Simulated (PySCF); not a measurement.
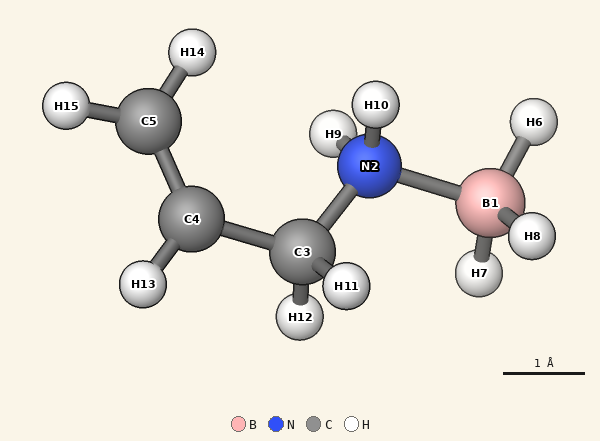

Figure 1. The input geometry of run A (ball-and-stick view, seen at a tilt; atoms are numbered from 1 in the order of the input). Bond lengths as drawn: B–H 1.23 Å, B–N 1.63 Å, C–C 1.33 to 1.49 Å, C–H 1.09 to 1.10 Å, C–N 1.46 Å and H–N 1.02 Å.

# What a change does: NMR shielding calculation on C3H10BN

System: C3H10BN.
Method of run A: GIAO PBE0/pcSseg-1 NMR shielding, non-relativistic, gas phase (PySCF 2.14.0).

The geometry comes from this level: PBE0-D3(BJ)/def2-SVP. Text and figures count atoms from 1; the logs count them from 0 in places.

### Input, run A
```
{"job": {"kind": "nmr", "xc": "PBE0", "basis": "pcSseg-1"}, "charge": 0, "multiplicity": 1}
B     -2.107823    -0.154574     0.009305
N     -0.533763     0.262400    -0.001158
C      0.380033    -0.813647    -0.385605
C      1.827751    -0.444952    -0.414674
C      2.354691     0.743880    -0.119086
H     -2.710767     0.855629     0.351375
H     -2.202916    -1.069639     0.820070
H     -2.364391    -0.502239    -1.138412
H     -0.288633     0.609925     0.928095
H     -0.420375     1.055376    -0.635892
H      0.050711    -1.181866    -1.370729
H      0.204996    -1.651425     0.308679
H      2.494515    -1.262078    -0.713786
H      1.750393     1.603921     0.186718
H      3.432884     0.910092    -0.171881
```

The first line tells a small driver script what to run in PySCF; the rest is the geometry in Å.

Command:
```bash
OMP_NUM_THREADS=1 python <driver script> task.json out
```

Hardware: 1 CPU thread, shared host.

### Output (run A)
```
coarse grid: 11608 points
cycle   1  E = -199.5541084298  dE =  2.990e-01  |g| = 3.936e-01  |ddm| = 3.142e+00
cycle   2  E = -199.5718279913  dE = -1.772e-02  |g| = 3.372e-01  |ddm| = 8.094e-01
cycle   3  E = -199.6052328232  dE = -3.340e-02  |g| = 5.794e-02  |ddm| = 3.410e-01
cycle   4  E = -199.6058012902  dE = -5.685e-04  |g| = 3.391e-02  |ddm| = 7.131e-02
cycle   5  E = -199.6061020642  dE = -3.008e-04  |g| = 5.190e-03  |ddm| = 2.939e-02
cycle   6  E = -199.6061076328  dE = -5.569e-06  |g| = 1.942e-03  |ddm| = 5.265e-03
final grid: 109544 points
cycle   7  E = -199.6329120164  dE = -4.467e-05  |g| = 6.823e-03  |ddm| = 2.911e-02
cycle   8  E = -199.6329111778  dE =  8.386e-07  |g| = 7.156e-03  |ddm| = 1.173e-02
cycle   9  E = -199.6329245518  dE = -1.337e-05  |g| = 8.699e-04  |ddm| = 6.125e-03
cycle  10  E = -199.6329247213  dE = -1.695e-07  |g| = 2.651e-04  |ddm| = 8.043e-04
cycle  11  E = -199.6329247378  dE = -1.641e-08  |g| = 8.511e-05  |ddm| = 2.457e-04
cycle  12  E = -199.6329247394  dE = -1.652e-09  |g| = 2.408e-05  |ddm| = 7.451e-05
cycle  13  E = -199.6329247395  dE = -1.136e-10  |g| = 4.633e-06  |ddm| = 1.726e-05
converged SCF energy = -199.6329247395

GIAO shielding tensors (ppm)
atom      isotropic    diamagn.    paramagn.     s11        s22        s33       span
  0 B      122.992     187.551     -64.559    107.979    109.641    151.357     43.378
  1 N      212.259     321.416    -109.157    196.557    209.520    230.699     34.142
  2 C      132.114     247.205    -115.091    113.385    121.365    161.592     48.207
  3 C       39.334     256.259    -216.925    -82.224     45.541    154.685    236.909
  4 C       66.722     256.074    -189.352    -47.850     74.159    173.855    221.705
  5 H       28.972      29.194      -0.222     26.030     27.313     33.572      7.542
  6 H       29.199      29.482      -0.282     26.531     27.403     33.663      7.132
  7 H       29.203      29.431      -0.228     26.527     27.410     33.672      7.145
  8 H       28.650      34.170      -5.520     21.675     26.834     37.442     15.767
  9 H       28.656      33.758      -5.102     21.672     26.873     37.422     15.750
 10 H       27.904      30.301      -2.396     23.442     27.994     32.277      8.834
 11 H       27.905      30.511      -2.606     23.487     27.939     32.290      8.802
 12 H       25.044      28.763      -3.719     23.240     24.721     27.170      3.931
 13 H       26.177      32.743      -6.566     23.023     24.893     30.616      7.593
 14 H       25.801      27.549      -1.747     23.642     24.611     29.150      5.508
```

Run B used a changed input.

### The two runs side by side

```tsv
quantity	run A	run B
outcome	converged	converged
total energy (hartree)	−199.632925	−199.734263
HOMO (eV)	−7.69	−7.71
LUMO (eV)	−0.44	−0.53
dipole moment (D)	5.57	5.37
shielding of B1 (ppm)	123.0	121.3
shielding of N2 (ppm)	212.3	211.5
shielding of C3 (ppm)	132.1	129.5
shielding of C4 (ppm)	39.3	34.0
shielding of C5 (ppm)	66.7	64.3
shielding of H9 (ppm)	28.7	28.3
shielding of H10 (ppm)	28.7	28.3
SCF iterations	13	13
basis functions	135	320
wall time (shared host)	11 s	41 s
```

What was changed in the input?

The change (lines with − go, lines with + come):
```diff
-"basis": "pcSseg-1"
+"basis": "pcSseg-2"
+"pop": false
```

The total energy of run B is 63.6 kcal/mol lower, which measures the change of settings and not a stability. The LUMO goes from −0.44 to −0.53 eV. The dipole moment goes from 5.57 to 5.37 D. Of all shieldings, the largest change is that of C4, by −5.3 ppm. The number of SCF iterations is the same. The basis functions go from 135 to 320.

### Output (run B)
```
coarse grid: 11608 points
cycle   1  E = -199.6721805570  dE =  2.802e-01  |g| = 4.185e-01  |ddm| = 2.359e+00
cycle   2  E = -199.6888439690  dE = -1.666e-02  |g| = 3.633e-01  |ddm| = 8.586e-01
cycle   3  E = -199.7276496385  dE = -3.881e-02  |g| = 5.683e-02  |ddm| = 3.594e-01
cycle   4  E = -199.7281281822  dE = -4.785e-04  |g| = 3.684e-02  |ddm| = 6.223e-02
cycle   5  E = -199.7284791202  dE = -3.509e-04  |g| = 5.868e-03  |ddm| = 2.766e-02
cycle   6  E = -199.7284867916  dE = -7.671e-06  |g| = 1.954e-03  |ddm| = 5.438e-03
final grid: 109544 points
cycle   7  E = -199.7342485687  dE = -1.275e-04  |g| = 7.542e-03  |ddm| = 7.576e-02
cycle   8  E = -199.7342466802  dE =  1.888e-06  |g| = 8.053e-03  |ddm| = 1.249e-02
cycle   9  E = -199.7342632215  dE = -1.654e-05  |g| = 9.120e-04  |ddm| = 5.948e-03
cycle  10  E = -199.7342633742  dE = -1.528e-07  |g| = 4.287e-04  |ddm| = 8.952e-04
cycle  11  E = -199.7342634166  dE = -4.233e-08  |g| = 1.264e-04  |ddm| = 3.271e-04
cycle  12  E = -199.7342634203  dE = -3.744e-09  |g| = 3.485e-05  |ddm| = 9.966e-05
cycle  13  E = -199.7342634206  dE = -2.520e-10  |g| = 6.155e-06  |ddm| = 2.021e-05
converged SCF energy = -199.7342634206

GIAO shielding tensors (ppm)
atom      isotropic    diamagn.    paramagn.     s11        s22        s33       span
  0 B      121.323     184.390     -63.067    106.353    108.731    148.884     42.531
  1 N      211.510     315.257    -103.747    195.223    208.187    231.121     35.898
  2 C      129.497     242.317    -112.820    109.890    117.813    160.787     50.898
  3 C       34.048     252.995    -218.948    -91.146     39.475    153.814    244.961
  4 C       64.323     254.175    -189.852    -51.954     71.164    173.758    225.712
  5 H       29.027      28.854       0.173     26.242     27.404     33.435      7.193
  6 H       29.277      29.226       0.050     26.924     27.427     33.479      6.555
  7 H       29.282      29.108       0.173     26.925     27.431     33.489      6.563
  8 H       28.269      33.644      -5.375     21.281     26.643     36.882     15.602
  9 H       28.273      33.197      -4.924     21.273     26.686     36.861     15.588
 10 H       27.748      30.331      -2.583     23.343     28.140     31.762      8.418
 11 H       27.751      30.630      -2.879     23.391     28.083     31.779      8.388
 12 H       24.780      28.912      -4.132     23.213     23.924     27.203      3.990
 13 H       26.080      33.220      -7.140     22.841     24.796     30.604      7.763
 14 H       25.801      28.330      -2.529     23.811     24.646     28.944      5.133
```

Hardware used for the timed runs behind this: one thread of Arm Neoverse V2. The machines were shared with other jobs.
